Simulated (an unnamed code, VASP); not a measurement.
# Nb (Nb(100)): VASP beside the unnamed code, part 2 of 2

Wanted: the spread between two codes on one cell, functional and k mesh.  The structure shown is the end of the VASP relaxation below.

VASP 6.6.1 and the unnamed code.

So far: Starting point; VASP: relaxation, RPBE.

In doubt: too few empty bands were carried, so the values of those runs are not to be relied on.

**3. The unnamed code: single point, RPBE**

Level of this step: the unnamed code beside VASP: Kohn-Sham DFT, plane waves, RPBE (unnamed code).

The unnamed code runs on its default PAW (the set named soft_2) files.

The same cell, functional, mesh and smearing now go to the unnamed code, which takes its cutoff from its data sets.

Contents of input.yaml:

```yaml
crystal:
  lattice:
    - [6.6796824, 0.0, 0.0]
    - [0.0, 6.6796824, 0.0]
    - [0.0, 0.0, 20.0097618]
  atoms:
    - { symbol: Nb, position: [0.25, 0.25, 0.37481706] }
    - { symbol: Nb, position: [0.75, 0.25, 0.37481706] }
    - { symbol: Nb, position: [0.25, 0.75, 0.37481706] }
    - { symbol: Nb, position: [0.75, 0.75, 0.37481706] }
    - { symbol: Nb, position: [0.0, 0.0, 0.45827235] }
    - { symbol: Nb, position: [0.5, 0.0, 0.45827235] }
    - { symbol: Nb, position: [0.0, 0.5, 0.45827235] }
    - { symbol: Nb, position: [0.5, 0.5, 0.45827235] }
    - { symbol: Nb, position: [0.25, 0.25, 0.54076874] }
    - { symbol: Nb, position: [0.75, 0.25, 0.54076874] }
    - { symbol: Nb, position: [0.25, 0.75, 0.54076874] }
    - { symbol: Nb, position: [0.75, 0.75, 0.54076874] }
    - { symbol: Nb, position: [0.0, 0.0, 0.61663145] }
    - { symbol: Nb, position: [0.5, 0.0, 0.61663145] }
    - { symbol: Nb, position: [0.0, 0.5, 0.61663145] }
    - { symbol: Nb, position: [0.5, 0.5, 0.61663145] }
hamiltonian:
  xc: rpbe
  pseudopotentials: { kind: paw }
kpoints:
  mp_grid: { grid: [4, 4, 1] }
scf:
  occupations: { method: methfessel_paxton, width: 0.15 }
  n_extra_bands: 8
efield:
  axis: 3
  dipole_correction: true
  ramp_width: 0.04
output:
  forces: true
  eigenvalues: true
```

Command:

```sh
$ dft run input.yaml --threads 4 --pin off --max-ram 9216MiB --backend cpu --events-out ev --progress --plain --runs-dir out
```

Numbers of over 12 decimals in the logs are rounded to 6 here.

The log of the run:

```text
scf.n_extra_bands = 8 over 104 filled bands (N_el = 208.0): the run solves 112 bands
Engine: dft, aarch64-unknown-linux-gnu
Pseudopotentials: kind: paw
Pseudopotential: Nb, paw, valence charge 13, recommended cutoff 420 eV (normal), Nb.paw
Functional definition: RPBE
  parameter kappa = 0.804
  parameter beta = 0.066725
  exchange = rpbe_x(kappa = kappa, mu = beta*pi^2/3)
  correlation = pbe_c(beta = beta)
Crystal: 16 atoms, lattice volume = 892.799 Å³
Basis set: ecut = 420 eV, 17363 PW (Γ), exchange–correlation on 90×90×270 points (8 copies of the dense FFT grid, shifted against one another)
Bands: 112, of which v1, the nominal top of the filled ones, is band 104 counted from 1 (103 counted from 0)
Symmetry: 32 space group operations
Space group: P4mm (ITA 99), of the structure as read, at distance tolerance 9.6e-5 Å
k-points: 6 of 16
Non-local potential: Nb, projectors of the file, l = 0: 3, l = 1: 2, l = 2: 2, l = 3: 1
PAW form: soft (Blöchl's): semilocal exchange-correlation on the pseudo side does not see the compensation charge
PAW frozen core: Nb, regenerated for the run's functional, and the local potential with it (the file was generated under x = pbe(κ = 0.804, μ = 0.219515), c = pbe(β = 0.066725))
PAW one-centre angular grid: Nb, 590 points (default); XC on 64 Gauss nodes
Initial density: superposition of atomic densities (neutral atoms: chi_scale 0, normalization atom), corrected by the library's trained network
Initial wavefunctions: pseudopotential atomic-orbital guess
Functional: x = rpbe, c = pbe(β = 0.066725)
SCF iter   1: F=—  HF=-72933.380772 eV  |F-HF|=—  |Δ(HF+E_count)|=         —  Δρ=6.75e-3  dr2=1.99e0  ethr=1.77e-3  p=-0.010 e·Å  D=-2.09e-3 V/Å  ΔV_dip=0.04 eV  dr2_dipole=9.87e-4  V_vac-E_F(+/−)=3.61/3.57 eV  ⟨swp⟩=8.3  Hψ=3180  notcnv=0
efield: sawtooth ramp at fractional position 0.9757 (placed from the atoms, in the widest stretch of the axis that holds none; the zero of the levels goes with the place), width 0.0400; the density the first Hamiltonian is built on has a dipole p = -0.010 e·Å; the dipole correction subtracts the counter field D = -2.09e-3 V/Å, which shifts the + side's vacuum level by +0.04 eV against the − side's; the planar-averaged density in the ramp window peaks in size at 4.1e-5 e/Å³
preconditioner: auto → LDOS  [metal: Δε(μ)=0.037 eV  Ē_g=2.133 eV  σ=0.150 eV  W_gap=0.20  n_scr=160 (ndim 8)  ℏωp=11.1 eV  f_vac=0.561  D(μ)=34.07/eV (n_scr^D=268)  β→1.0]
SCF iter   2: F=—  HF=-72933.321651 eV  |F-HF|=—  |Δ(HF+E_count)|=   5.91e-2  S|Δr|=    0.00e0  Δρ=3.43e-3  dr2=6.89e-1  ethr=9.57e-4  p=0.022 e·Å  D=4.52e-3 V/Å  ΔV_dip=-0.09 eV  dr2_dipole=2.79e-2  V_vac-E_F(+/−)=3.35/3.44 eV  ⟨swp⟩=2.0  Hψ=1080  notcnv=0
SCF iter   3: F=—  HF=-72933.284876 eV  |F-HF|=—  |Δ(HF+E_count)|=   3.68e-2  S|Δr|=    0.00e0  Δρ=1.13e-3  dr2=4.28e-2  ethr=3.31e-4  p=0.018 e·Å  D=3.58e-3 V/Å  ΔV_dip=-0.07 eV  dr2_dipole=1.09e-3  V_vac-E_F(+/−)=3.41/3.48 eV  ⟨swp⟩=2.0  Hψ=910  notcnv=0
SCF iter   4: F=—  HF=-72933.283967 eV  |F-HF|=—  |Δ(HF+E_count)|=   9.08e-4  S|Δr|=    0.00e0  Δρ=2.93e-4  dr2=3.26e-3  ethr=2.06e-5  p=0.025 e·Å  D=5.11e-3 V/Å  ΔV_dip=-0.10 eV  dr2_dipole=5.54e-4  V_vac-E_F(+/−)=3.40/3.50 eV  ⟨swp⟩=2.0  Hψ=909  notcnv=0
SCF iter   5: F=—  HF=-72933.284235 eV  |F-HF|=—  |Δ(HF+E_count)|=   2.67e-4  S|Δr|=    0.00e0  Δρ=1.49e-4  dr2=1.04e-3  ethr=1.57e-6  p=0.029 e·Å  D=5.92e-3 V/Å  ΔV_dip=-0.12 eV  dr2_dipole=2.23e-4  V_vac-E_F(+/−)=3.40/3.52 eV  ⟨swp⟩=2.5  Hψ=954  notcnv=0
SCF iter   6: F=—  HF=-72933.284217 eV  |F-HF|=—  |Δ(HF+E_count)|=   1.80e-5  S|Δr|=    0.00e0  Δρ=4.71e-5  dr2=7.15e-5  ethr=5.00e-7  p=0.031 e·Å  D=6.25e-3 V/Å  ΔV_dip=-0.13 eV  dr2_dipole=5.08e-6  V_vac-E_F(+/−)=3.41/3.53 eV  ⟨swp⟩=2.3  Hψ=839  notcnv=0
SCF iter   7: F=—  HF=-72933.284172 eV  |F-HF|=—  |Δ(HF+E_count)|=   4.53e-5  S|Δr|=    0.00e0  Δρ=1.75e-5  dr2=5.82e-6  ethr=3.44e-8  p=0.032 e·Å  D=6.47e-3 V/Å  ΔV_dip=-0.13 eV  dr2_dipole=5.93e-7  V_vac-E_F(+/−)=3.41/3.54 eV  ⟨swp⟩=2.8  Hψ=979  notcnv=0
SCF iter   8: F=—  HF=-72933.284174 eV  |F-HF|=—  |Δ(HF+E_count)|=   2.00e-6  S|Δr|=    0.00e0  Δρ=6.98e-6  dr2=7.73e-7  ethr=2.80e-9  p=0.032 e·Å  D=6.51e-3 V/Å  ΔV_dip=-0.13 eV  dr2_dipole=2.69e-9  V_vac-E_F(+/−)=3.41/3.54 eV  ⟨swp⟩=2.8  Hψ=1210  notcnv=0
SCF iter   9: F=—  HF=-72933.284174 eV  |F-HF|=—  |Δ(HF+E_count)|=   4.69e-7  S|Δr|=    0.00e0  Δρ=2.51e-6  dr2=1.26e-7  ethr=3.72e-10  p=0.032 e·Å  D=6.53e-3 V/Å  ΔV_dip=-0.13 eV  dr2_dipole=4.62e-9  V_vac-E_F(+/−)=3.41/3.54 eV  ⟨swp⟩=3.5  Hψ=1376  notcnv=0
SCF iter  10: F=-72933.284174 eV  HF=-72933.284174 eV  |F-HF|=8.02e-9  |Δ(HF+E_count)|=   1.40e-8  S|Δr|=    0.00e0  Δρ=1.01e-6  dr2=1.65e-8  ethr=4.81e-11  p=0.032 e·Å  D=6.54e-3 V/Å  ΔV_dip=-0.13 eV  dr2_dipole=1.24e-12  V_vac-E_F(+/−)=3.41/3.54 eV  ⟨swp⟩=5.8  Hψ=2346  notcnv=0
WARN: the bands leave out some 8.895e-3 electrons a cell, over the threshold 1e-3 (by scf.eigensolver.empty_state_threshold): the first level above them, at 3.9572 eV, would hold -2.814e-2 of 2 at k-index 5, k = (-0.5000, -0.5000, 0.0000) — raise scf.n_extra_bands (try 125 bands in all)
SCF 1 converged in 10 iterations: F = -72933.284174 eV  dr2 = 1.65e-8
  greatest PAW one-centre occupation: 0.999 electrons in one spin orbital (limit 2), on the Nb atom at site 7 (counted from 0), in its partial waves of l = 0
SCF converged after 10 iterations
Stability not checked: this state was not tested for a lower state beside it, because cold or Methfessel-Paxton smearing, or corrected tetrahedra, fill the levels in a way that the test cannot read (fill_not_monotonic; see scf.lower_state_search)
Free energy (F): -72933.284174 eV
Harris-Foulkes:  -72933.284174 eV  (|F-HF|=8.02e-9)
Internal energy: -72933.271448 eV  (E = F + TS)
E sigma→0 (E₀):  -72933.280993 eV
Entropy (-TS):   -0.012726 eV (-0.795 meV/atom)
Fermi energy:    3.685785 eV
Dipole field:    D = 0.006542 V/Å  (p = 0.032276 e·Å, saw-weighted, corrected)
Work function:   Φ+ = 3.4093 eV   Φ− = 3.5402 eV
Levels:          The Fermi level and band energies are counted from a zero that moves with the ramp; work functions are not
--- Per-component energies (eV) ---
  E_band       = -4098.820387
  E_kinetic    = 6267.532007
  E_local      = -146786.538808  (includes V_loc(G=0)·N_el)
  E_nonlocal   = 1911.156405
  E_hartree    = 69795.241370
  E_xc         = -2787.896379
  E_vxc        = -3372.522945  (∫ρ·V_xc dr)
  E_paw        = -49280.401205  (= ΣΔE_a)
  E_vpaw       = -1708.859042  (= ΣTr[D̂ρ^β])
  E_aug_tail   = 0.000110  (compensation charges beyond the density's cutoff)
  E_efield     = 0.000106  (sawtooth field / dipole correction)
  E_vefield    = -0.051468  (∫n·V_field dr)
  E_ewald      = 47949.009800
  E_core_change = -1.374853  (= ΣΔE_core)
  E_smearing   = -0.012726  (= −TS)
  E_closure    = 0.000000  (closes the sum)
  Σ components = -72933.284174   (vs F -72933.284174, Δ=0.00e0)
--- Forces (eV/Å), atoms counted from 1 ---
  atom   1  Nb     0.00000000    -0.00000000     0.85065186
  atom   2  Nb     0.00000000    -0.00000000     0.85065186
  atom   3  Nb     0.00000000    -0.00000000     0.85065186
  atom   4  Nb     0.00000000     0.00000000     0.85065186
  atom   5  Nb     0.00000000    -0.00000000    -0.69027937
  atom   6  Nb    -0.00000000    -0.00000000    -0.69027937
  atom   7  Nb     0.00000000     0.00000000    -0.69027937
  atom   8  Nb     0.00000000    -0.00000000    -0.69027937
  atom   9  Nb    -0.00000000     0.00000000    -0.00573668
  atom  10  Nb    -0.00000000     0.00000000    -0.00573668
  atom  11  Nb    -0.00000000    -0.00000000    -0.00573668
  atom  12  Nb    -0.00000000     0.00000000    -0.00573668
  atom  13  Nb    -0.00000000     0.00000000    -0.15461053
  atom  14  Nb    -0.00000000    -0.00000000    -0.15461053
  atom  15  Nb    -0.00000000     0.00000000    -0.15461053
  atom  16  Nb    -0.00000000    -0.00000000    -0.15461053
  max |Σ_I F_I| component: 1.01e-4 eV/Å
--- Band table (eV; the first three rows and the last of 6) ---
  k-point 0: bands = [... 100 lower, 3.6700, 3.6700, 3.7114, 3.7114, 3.7229, 3.7229, 3.7814, 3.7814, ... 4 higher]
  k-point 1: bands = [... 100 lower, 3.5380, 3.5782, 3.6680, 3.6749, 3.7206, 3.7682, 3.9058, 4.0676, ... 4 higher]
  k-point 2: bands = [... 100 lower, 3.3018, 3.3018, 3.5018, 3.5018, 3.8184, 3.8184, 3.9292, 3.9292, ... 4 higher]
  k-point 5: bands = [... 100 lower, 2.8807, 2.8807, 2.8807, 2.8807, 3.6157, 3.6157, 3.6157, 3.6157, ... 4 higher]
```

The job ended after 31 s (4 threads of Arm Neoverse N1, shared host; peak memory 2 GiB).

In the SCF lines HF is the Harris–Foulkes energy and dr2 the Hartree energy of the density residual, in eV; the loop may stop once dr2 is under the threshold and the program's other checks hold. Hψ counts applications of the Hamiltonian.

**4. Differences**

Known differences besides the PAW data sets themselves: the data sets hold 208 valence electrons in the unnamed code (default PAW (the set named soft_2) files) and 176 in VASP; the cutoff is 420 eV in the unnamed code and 440 eV in VASP (PREC = Normal, projectors in real space); the unnamed code makes its cores anew for this functional, VASP keeps those of its PBE data sets. Total energies have different zeros and are not compared.

Forces on 10 of the 16 atoms, picked by the larger force of the two programs (eV/Å; atoms numbered as in POSCAR):

```
atom       unnamed x, y, z          VASP x, y, z
 Nb1   0.000, 0.000, 0.851   0.000, 0.000, 0.740
 Nb2   0.000, 0.000, 0.851   0.000, 0.000, 0.740
 Nb3   0.000, 0.000, 0.851   0.000, 0.000, 0.740
 Nb4   0.000, 0.000, 0.851   0.000, 0.000, 0.740
 Nb5  0.000, 0.000, -0.690  0.000, 0.000, -0.737
 Nb6  0.000, 0.000, -0.690  0.000, 0.000, -0.737
 Nb7  0.000, 0.000, -0.690  0.000, 0.000, -0.737
 Nb8  0.000, 0.000, -0.690  0.000, 0.000, -0.737
Nb15  0.000, 0.000, -0.155  0.000, 0.000, -0.012
Nb16  0.000, 0.000, -0.155  0.000, 0.000, -0.012
```

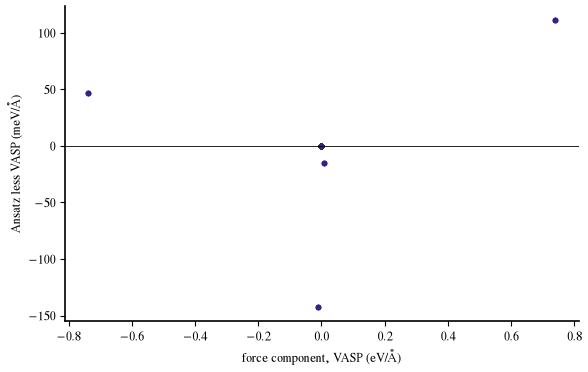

Difference of the force components against their size.

The forces differ by 54 meV/Å r.m.s., which is 17.9 % of the r.m.s. force of 0.30 eV/Å (both taken over all components, held atoms included).

**5. Further runs**

The difference is large enough to ask for its cause, so further runs change the set-up of one program at a time, as the table lists.

```
                                    run  r.m.s. force difference (% of the r.m.s. force)
                               as above                                               18
     cores kept as stored, as VASP does                                               18
The unnamed code's larger PAW set (cutoff 770 eV)                                               18
```

Wall times of the further runs, in the table's order: the unnamed code 32 s and the unnamed code 1.9 min, on 4 threads of Arm Neoverse N1, shared host.

**6. Summary of results**

```
r.m.s. force difference (single point, RPBE) : 18 % of the r.m.s. force
```

In words: The r.m.s. force difference is 18 % of the r.m.s. force (single point, RPBE), beyond the 3 % picked in this series as the mark of a large difference. For single point, RPBE: no further run halves the r.m.s. force difference; only the unnamed code's side was varied. 1 further run on this material is not shown. Differences of this kind measure data sets and numerical settings, not the functional's error against experiment.

[Lines on the potential files, build, host, timing and source positions are cut from VASP's logs without a mark.]

[Logs are printed without paths, hosts, clocks, repeated set-up lines and the standing remarks that a program may print on its own settings, such as how far it seeks lower states.]

[Hosts, paths, dates, database ids (printed as entryN), source tags and the programs' standing remarks are cut or masked in the printed files.]
